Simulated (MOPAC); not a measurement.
## Energy and gradient calculation of CH$_{5}$SbSi

CH$_{5}$SbSi, computed with PM7, closed shell, dispersion built in (MOPAC 23.2.5).

The geometry comes from this level: GFN2-xTB.

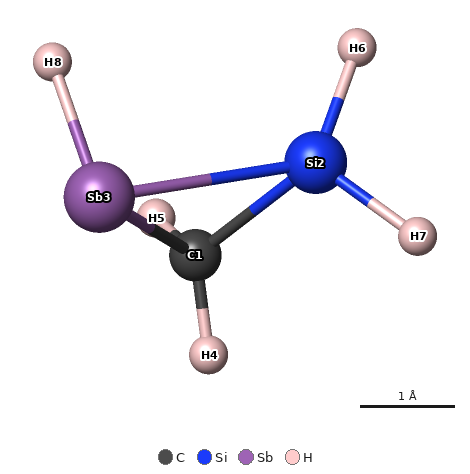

*The input geometry (ball-and-stick view, seen at a tilt; atoms are numbered from 1 in the order of the input). Sticks mark near contacts.*

**Summary**

| quantity | value |
| --- | --- |
| outcome | converged |
| total energy | −15.300091 hartree |
| dispersion energy | −0.000140 hartree |
| heat of formation | −35.69 kcal/mol |
| basis functions | 27 |
| largest force | 1.716 eV/Å |
| HOMO | −9.44 eV |
| LUMO | −0.76 eV |
| dipole moment | 1.90 D |
| hardware | 1 thread of Intel Xeon @ 2.50GHz (Skylake/Cascade Lake), 64 GiB of memory available, shared host |
| peak memory | 0.12 GiB |

MOPAC's energies along a path are heats of formation.

**The input (job.mop)**
```
PM7 1SCF DISP GRADIENTS BONDS AUX(PRECISION=9) THREADS=1
CH5SbSi, PM7

C -0.645480 1 -0.128590 1 -0.685280 1
Si 0.696470 1 0.779920 1 0.244110 1
Sb 0.608950 1 -1.756720 1 0.144340 1
H -0.625930 1 -0.089310 1 -1.765350 1
H -1.655880 1 -0.096760 1 -0.306540 1
H 0.282070 1 1.573360 1 1.391180 1
H 1.658840 1 1.462830 1 -0.609640 1
H -0.319040 1 -1.744720 1 1.587200 1
```

Launch command:
```bash
mopac job.mop
```

**The program's output**
```
MOPAC v23.2.5
PM7 CALCULATION RESULTS

 *  PM7        - The PM7 Hamiltonian to be used
 *  1SCF       - DO 1 SCF AND THEN STOP
 *  THREADS=1  - MULTI-THREADING NOT USED
 *  AUX        - OUTPUT AUXILIARY INFORMATION
 *  GRADIENTS  - ALL GRADIENTS TO BE PRINTED
 *  DISP       - PRINT DISPERSION AND HYDROGEN BOND ENERGIES
 *  BONDS      - FINAL BOND-ORDER MATRIX TO BE PRINTED
PM7 1SCF DISP GRADIENTS BONDS AUX(PRECISION=9) THREADS=1
 CH5SbSi, PM7

   ATOM   CHEMICAL          X               Y               Z
  NUMBER   SYMBOL      (ANGSTROMS)     (ANGSTROMS)     (ANGSTROMS)

     1       C         -0.64548000  *  -0.12859000  *  -0.68528000  *
     2      Si          0.69647000  *   0.77992000  *   0.24411000  *
     3      Sb          0.60895000  *  -1.75672000  *   0.14434000  *
     4       H         -0.62593000  *  -0.08931000  *  -1.76535000  *
     5       H         -1.65588000  *  -0.09676000  *  -0.30654000  *
     6       H          0.28207000  *   1.57336000  *   1.39118000  *
     7       H          1.65884000  *   1.46283000  *  -0.60964000  *
     8       H         -0.31904000  *  -1.74472000  *   1.58720000  *

          CARTESIAN COORDINATES

    NO.       ATOM           X           Y           Z

     1         C         -0.6455     -0.1286     -0.6853
     2        Si          0.6965      0.7799      0.2441
     3        Sb          0.6090     -1.7567      0.1443
     4         H         -0.6259     -0.0893     -1.7653
     5         H         -1.6559     -0.0968     -0.3065
     6         H          0.2821      1.5734      1.3912
     7         H          1.6588      1.4628     -0.6096
     8         H         -0.3190     -1.7447      1.5872

           Empirical Formula: C H5 Si Sb  =     8 atoms

      MOLECULAR POINT GROUP   :   C1

      RHF CALCULATION, NO. OF DOUBLY OCCUPIED LEVELS = 9

 -------------------------------------------------------------------------------
 PM7 1SCF DISP GRADIENTS BONDS AUX(PRECISION=9) THREADS=1
 CH5SbSi, PM7

     1SCF WAS SPECIFIED, SO BFGS WAS NOT USED
     SCF FIELD WAS ACHIEVED

                              PM7 CALCULATION

          FINAL HEAT OF FORMATION =        -35.69311 KCAL/MOL =    -149.33999 KJ/MOL

          TOTAL ENERGY            =      -9600.95205 KCAL/MOL = ELECTRONIC ENERGY + CORE-CORE REPULSION
          ENERGY OF ATOMS         =       9565.34690 KCAL/MOL
                              SUM =        -35.60515 KCAL/MOL
          DISPERSION ENERGY       =         -0.08796 KCAL/MOL
                              SUM =        -35.69311 KCAL/MOL = FINAL HEAT OF FORMATION

          TOTAL ENERGY            =       -416.33669 EV
          ELECTRONIC ENERGY       =      -1171.01816 EV
          CORE-CORE REPULSION     =        754.68148 EV
          COSMO AREA              =        129.22 SQUARE ANGSTROMS
          COSMO VOLUME            =        126.69 CUBIC ANGSTROMS

          GRADIENT NORM           =         62.76133          =       22.18948 PER ATOM
          IONIZATION POTENTIAL    =          9.439303 EV
          HOMO LUMO ENERGIES (EV) =         -9.439 -0.757
          NO. OF FILLED LEVELS    =          9
          MOLECULAR WEIGHT        =        166.8860         POINT GROUP:  C1

          MOLECULAR DIMENSIONS (Angstroms)

            Atom       Atom       Distance
            H     8    H     7     4.36194
            H     6    H     4     3.68112
           Sb     3    H     5     2.80552

          SCF CALCULATIONS        =          1

          WALL-CLOCK TIME         =      0.016 SECONDS
          COMPUTATION TIME        =      0.013 SECONDS

          LARGEST ATOMIC GRADIENTS

          Atom     Label                     Cartesian Gradients           Cartesian Coordinates       |Gradient|
                                           X          Y          Z        X          Y          Z

             1       C                 -25.311     26.556    -14.845   -0.64548   -0.12859   -0.68528     39.575
             3      Sb                  -2.960    -27.929     11.222    0.60895   -1.75672    0.14434     30.245
             4       H                   7.021     -7.099     20.088   -0.62593   -0.08931   -1.76535     22.432
             5       H                  20.212     -6.278     -0.540   -1.65588   -0.09676   -0.30654     21.172
             8       H                   8.590      6.979    -16.661   -0.31904   -1.74472    1.58720     20.003
             2      Si                  -3.490      7.854      3.757    0.69647    0.77992    0.24411      9.380
             7       H                  -1.569     -1.423     -2.356    1.65884    1.46283   -0.60964      3.169
             6       H                  -2.493      1.341     -0.665    0.28207    1.57336    1.39118      2.908

       FINAL  POINT  AND  DERIVATIVES

   PARAMETER     ATOM    TYPE            VALUE        GRADIENT
      1          1  C    CARTESIAN X    -0.645480    -25.310782  KCAL/ANGSTROM
      2          1  C    CARTESIAN Y    -0.128590     26.555813  KCAL/ANGSTROM
      3          1  C    CARTESIAN Z    -0.685280    -14.844653  KCAL/ANGSTROM
      4          2 Si    CARTESIAN X     0.696470     -3.490359  KCAL/ANGSTROM
      5          2 Si    CARTESIAN Y     0.779920      7.854063  KCAL/ANGSTROM
      6          2 Si    CARTESIAN Z     0.244110      3.757317  KCAL/ANGSTROM
      7          3 Sb    CARTESIAN X     0.608950     -2.959819  KCAL/ANGSTROM
      8          3 Sb    CARTESIAN Y    -1.756720    -27.929119  KCAL/ANGSTROM
      9          3 Sb    CARTESIAN Z     0.144340     11.222054  KCAL/ANGSTROM
     10          4  H    CARTESIAN X    -0.625930      7.020526  KCAL/ANGSTROM
     11          4  H    CARTESIAN Y    -0.089310     -7.099186  KCAL/ANGSTROM
     12          4  H    CARTESIAN Z    -1.765350     20.087764  KCAL/ANGSTROM
     13          5  H    CARTESIAN X    -1.655880     20.212303  KCAL/ANGSTROM
     14          5  H    CARTESIAN Y    -0.096760     -6.278323  KCAL/ANGSTROM
     15          5  H    CARTESIAN Z    -0.306540     -0.539504  KCAL/ANGSTROM
     16          6  H    CARTESIAN X     0.282070     -2.493226  KCAL/ANGSTROM
     17          6  H    CARTESIAN Y     1.573360      1.340706  KCAL/ANGSTROM
     18          6  H    CARTESIAN Z     1.391180     -0.665174  KCAL/ANGSTROM
     19          7  H    CARTESIAN X     1.658840     -1.568993  KCAL/ANGSTROM
     20          7  H    CARTESIAN Y     1.462830     -1.423397  KCAL/ANGSTROM
     21          7  H    CARTESIAN Z    -0.609640     -2.356366  KCAL/ANGSTROM
     22          8  H    CARTESIAN X    -0.319040      8.590350  KCAL/ANGSTROM
     23          8  H    CARTESIAN Y    -1.744720      6.979444  KCAL/ANGSTROM
     24          8  H    CARTESIAN Z     1.587200    -16.661438  KCAL/ANGSTROM

   ATOM   CHEMICAL          X               Y               Z
  NUMBER   SYMBOL      (ANGSTROMS)     (ANGSTROMS)     (ANGSTROMS)

     1       C         -0.64548000  *  -0.12859000  *  -0.68528000  *
     2      Si          0.69647000  *   0.77992000  *   0.24411000  *
     3      Sb          0.60895000  *  -1.75672000  *   0.14434000  *
     4       H         -0.62593000  *  -0.08931000  *  -1.76535000  *
     5       H         -1.65588000  *  -0.09676000  *  -0.30654000  *
     6       H          0.28207000  *   1.57336000  *   1.39118000  *
     7       H          1.65884000  *   1.46283000  *  -0.60964000  *
     8       H         -0.31904000  *  -1.74472000  *   1.58720000  *

                             CARTESIAN COORDINATES

   1    C       -0.645480000    -0.128590000    -0.685280000
   2   Si        0.696470000     0.779920000     0.244110000
   3   Sb        0.608950000    -1.756720000     0.144340000
   4    H       -0.625930000    -0.089310000    -1.765350000
   5    H       -1.655880000    -0.096760000    -0.306540000
   6    H        0.282070000     1.573360000     1.391180000
   7    H        1.658840000     1.462830000    -0.609640000
   8    H       -0.319040000    -1.744720000     1.587200000

           Empirical Formula: C H5 Si Sb  =     8 atoms

      MOLECULAR POINT GROUP   :   C1

                  EIGENVALUES
 -35.69782 -23.57832 -16.58647 -15.38148 -13.22687 -12.39585 -11.74431 -10.37231
  -9.43930  -0.75700   0.70535   1.95863   2.17830   2.93414   5.78738   6.59782
   7.44078  17.35791  18.17934  18.76631  19.93381  20.27566  21.32759  21.64729
  22.27820  22.96747  23.30710

              NET ATOMIC CHARGES AND DIPOLE CONTRIBUTIONS

  ATOM NO.   TYPE          CHARGE      No. of ELECS.   s-Pop       p-Pop       d-Pop
    1          C          -0.630235        4.6302     1.04753     3.58270
    2         Si          -0.067188        4.0672     0.84982     3.07791     0.13945
    3         Sb           0.220112        4.7799     1.93297     2.65817     0.18874
    4          H           0.196560        0.8034     0.80344
    5          H           0.196102        0.8039     0.80390
    6          H           0.044451        0.9555     0.95555
    7          H           0.047660        0.9523     0.95234
    8          H          -0.007461        1.0075     1.00746
 DIPOLE           X         Y         Z       TOTAL
 POINT-CHG.     0.674    -1.162     0.293     1.375
 HYBRID        -0.540    -0.726    -0.472     1.020
 SUM            0.133    -1.888    -0.178     1.901

          ATOMIC ORBITAL ELECTRON POPULATIONS

     Atom    s        px        py        pz      x^2-y^2     xz        z^2       yz        xy
    1  C   1.04753   1.15066   1.25856   1.17349
    2 Si   0.84982   0.99223   1.03752   1.04816   0.02123   0.03145   0.01746   0.03495   0.03436
    3 Sb   1.93297   0.93231   0.82917   0.89669   0.04257   0.03298   0.03479   0.03312   0.04528
    4  H   0.80344
    5  H   0.80390
    6  H   0.95555
    7  H   0.95234
    8  H   1.00746

          BONDING CONTRIBUTION OF EACH M.O.

  0.7712  1.8754  2.0767  1.9551  2.0297  1.9538  1.8244  1.7109  1.8072 -1.9824
 -1.6207 -1.7289 -1.8665 -1.8754 -1.9064 -1.8549 -1.7358 -0.1025 -0.1611 -0.1133
 -0.2119 -0.1913 -0.2004 -0.0324 -0.1440 -0.1492 -0.1273

            (VALENCIES)   BOND ORDERS

     1  C     (3.877)     3 Sb 1.055     2 Si 0.981     4  H 0.916     5  H 0.914

     2 Si     (4.041)     3 Sb 1.063     1  C 0.981     6  H 0.978     7  H 0.974     5  H 0.017     4  H 0.016
                          8  H 0.012

     3 Sb     (3.168)     2 Si 1.063     1  C 1.055     8  H 0.976     5  H 0.025     4  H 0.023     7  H 0.015
                          6  H 0.011

     4  H     (0.961)     1  C 0.916     3 Sb 0.023     2 Si 0.016

     5  H     (0.962)     1  C 0.914     3 Sb 0.025     2 Si 0.017

     6  H     (0.998)     2 Si 0.978     3 Sb 0.011

     7  H     (0.998)     2 Si 0.974     3 Sb 0.015

     8  H     (1.000)     3 Sb 0.976     2 Si 0.012

 *                    *
 * JOB ENDED NORMALLY *
 *                    *

 TOTAL JOB TIME:             0.02 SECONDS

 == MOPAC DONE ==
```

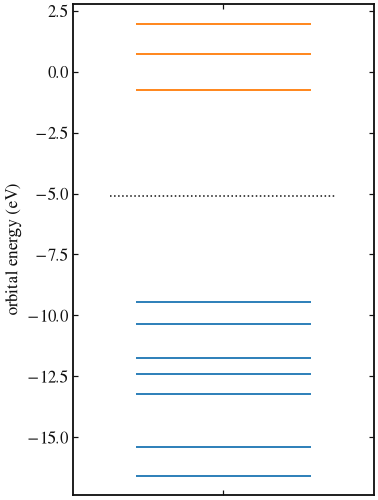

*Orbital energies near the frontier; the dotted line parts filled from empty levels, and levels within 0.02 eV of each other stand side by side.*

Highest filled −9.44 eV, lowest empty −0.76 eV, 8.68 eV apart.
